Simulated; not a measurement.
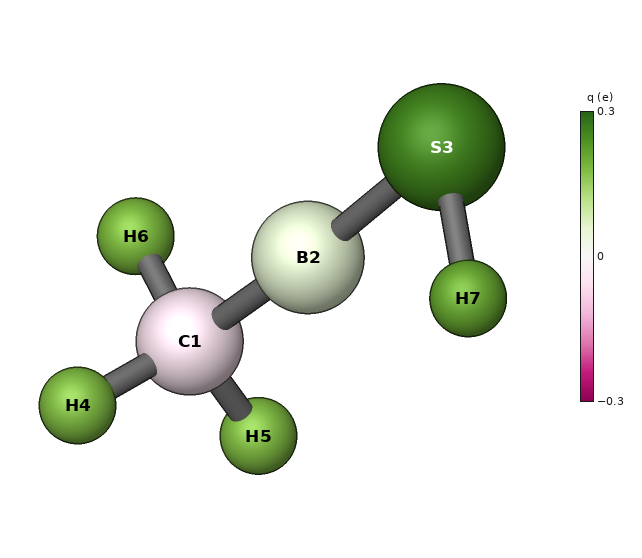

Atoms are coloured by their Mulliken charges. The species has charge +1 and is a spin singlet. The computed structure is the end point of a PBE-D4/def2-SVP optimisation. No frequency run is at hand to confirm it as a minimum. Method: RKS PBE-D4/def2-SVP.

List the Mulliken charges.

| atom | value (e) |
| --- | --- |
| C1 | −0.04 |
| B2 | 0.06 |
| S3 | 0.26 |
| H4 | 0.18 |
| H5 | 0.18 |
| H6 | 0.18 |
| H7 | 0.20 |

Mulliken values depend strongly on the basis set and can even reverse the polarity of a bond.

Run time: the run behind this (7 atoms in its input) took 31 s of wall time on 2 threads of Arm Neoverse V1. The host was shared, so the time is rough. The program was a development build.
